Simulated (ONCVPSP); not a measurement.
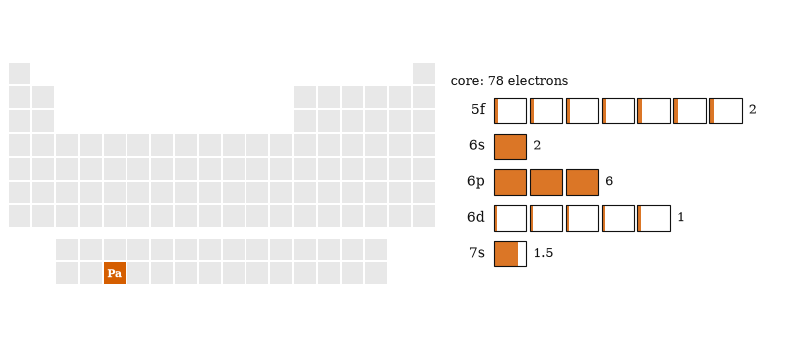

Fig. 1: Left, the place of protactinium in the periodic table; right, the valence shells of the reference configuration: a box for each of the 2l + 1 orbitals, shaded by the share of the shell that is filled, with the electron count at the right.

Pseudopotential generation, with input and output: Pa

Protactinium (Pa, Z = 91), core [Xe] 4f14 5d10, reference valence 5f2 6s2 6p6 6d1 7s1.5 (an ion of charge +0.5), valence charge 13. Level asked for: ONCV potential, LDA (Perdew-Wang 92), scalar-relativistic, made with ONCVPSP 4.0.1.

### Input file
```
# ATOM AND REFERENCE CONFIGURATION
# atsym  z   nc   nv     iexc    psfile
  Pa 91.00   13    5  -001012      upf
#
#   n    l    f
    1    0    2.00
    2    0    2.00
    2    1    6.00
    3    0    2.00
    3    1    6.00
    3    2   10.00
    4    0    2.00
    4    1    6.00
    4    2   10.00
    4    3   14.00
    5    0    2.00
    5    1    6.00
    5    2   10.00
    5    3    2.00
    6    0    2.00
    6    1    6.00
    6    2    1.00
    7    0    1.50
#
# PSEUDOPOTENTIAL AND OPTIMIZATION
# lmax
    3
#
#   l,   rc,      ep,       ncon, nbas, qcut
    0    2.05    0.00    3    7    7.60
    1    2.05    0.00    4    9    4.10
    2    3.15    0.00    3    6    2.50
    3    2.15    0.00    4    8    7.20
#
# LOCAL POTENTIAL
# lloc, lpopt,  rc(5),   dvloc0
    4    5    1.70    1.00
#
# VANDERBILT-KLEINMAN-BYLANDER PROJECTORs
# l, nproj, debl
    0    2    1.30
    1    2    2.40
    2    2    2.20
    3    2    2.80
#
# MODEL CORE CHARGE
# icmod, fcfact, rcfact
    0    0.00    0.00
#
# LOG DERIVATIVE ANALYSIS
# epsh1, epsh2, depsh
   -3.00    5.00    0.02
#
# OUTPUT GRID
# rlmax, drl
    6.00    0.01
#
# TEST CONFIGURATIONS
# ncnf
    4
# nvcnf
#   n    l    f
    5
    5    3    2.00
    6    0    2.00
    6    1    6.00
    6    2    1.00
    7    0    2.00
#
    5
    5    3    2.00
    6    0    2.00
    6    1    6.00
    6    2    1.00
    7    0    1.00
#
    5
    5    3    2.00
    6    0    2.00
    6    1    6.00
    6    2    1.00
    7    0    0.00
#
    5
    5    3    1.00
    6    0    2.00
    6    1    6.00
    6    2    2.00
    7    0    2.00
#
```

Hardware: 1 CPU thread, shared host.

Run as:
```bash
oncvpsp.x < Pa.dat > Pa.out
```

### The program's output (extracts)
```
ONCVPSP  (Optimized Norm-Conservinng Vanderbilt PSeudopotential)
scalar-relativistic version 4.0.1

#   n    l    f        energy (Ha)
    1    0    2.00    -4.1516918E+03
    2    0    2.00    -7.7313579E+02
    2    1    6.00    -6.4456625E+02
    3    0    2.00    -1.9450747E+02
    3    1    6.00    -1.5873928E+02
    3    2   10.00    -1.2723735E+02
    4    0    2.00    -4.9234115E+01
    4    1    6.00    -3.7549137E+01
    4    2   10.00    -2.5637709E+01
    4    3   14.00    -1.2937371E+01
    5    0    2.00    -1.0936989E+01
    5    1    6.00    -7.3405637E+00
    5    2   10.00    -3.5284854E+00
    5    3    2.00    -1.9697953E-01
    6    0    2.00    -1.7931157E+00
    6    1    6.00    -9.3375230E-01
    6    2    1.00    -1.8951205E-01
    7    0    1.50    -2.4910638E-01

Reference configufation results
  iterations    27
  all-electron total energy (Ha)   -2.71921573D+04

Begin loop to  construct optimized pseudo wave functions
and semi-local pseudopoentials for all angular momenta

Calculating optimized projector #   1

 for l=   0

    Fraction of norm inside rc  0.872581
    Optimizing pswf for qcut=   7.61 a_B^-1,  ecut=  28.93 Ha
    Residual kinetic energy error=  2.37D-08 Ha
 ERROR pspot:  first pseudo wave function has node,          program will stop
 ERROR pspot: try changing psp parameters for this l
```

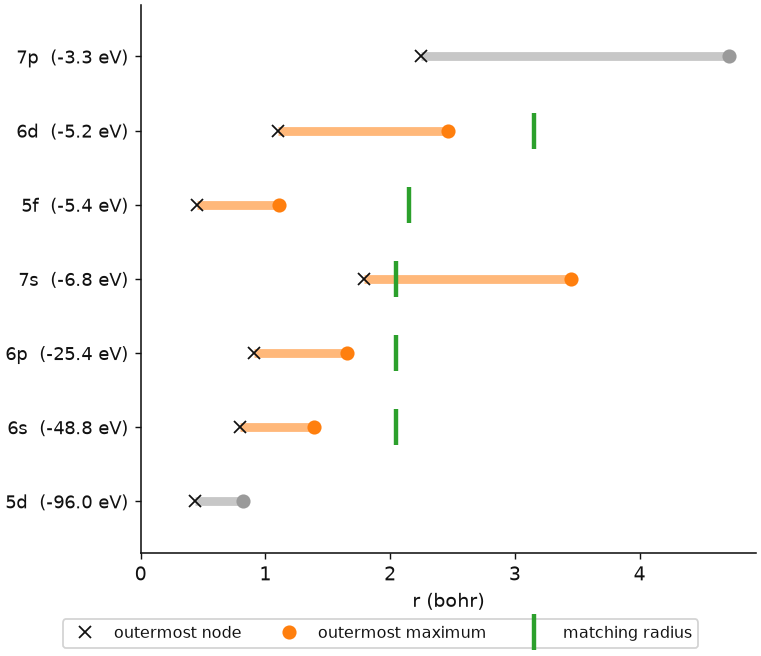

Fig. 2: Outer shells of the all-electron reference atom: each bar runs from the outermost node (or the nucleus) to the outermost maximum of u(r); the tick is the radius chosen for the pseudo-wave. Shells without a tick have no pseudo-wave of their own. Levels, nodes and maxima are from ld1.x, scalar-relativistic.

- Radii against the shells: 6s: 2.05 bohr, outside the maximum; 6p: 2.05 bohr, outside the maximum; 7s: 2.05 bohr, between node and maximum; 5f: 2.15 bohr, outside the maximum; 6d: 3.15 bohr, outside the maximum.

### What the run reported

- outcome: ended with an error

### Diagnosis

The generator stopped with the message “ERROR pspot: first pseudo wave function has node, program will stop”. In words: the optimised pseudo-wave of the first projector has a node, so the radial equation cannot be inverted for a potential. It was at work on the s channel when it stopped.

Time and hardware: the ONCVPSP run behind this lasted 0.29 s of wall time on one thread (processor not recorded).
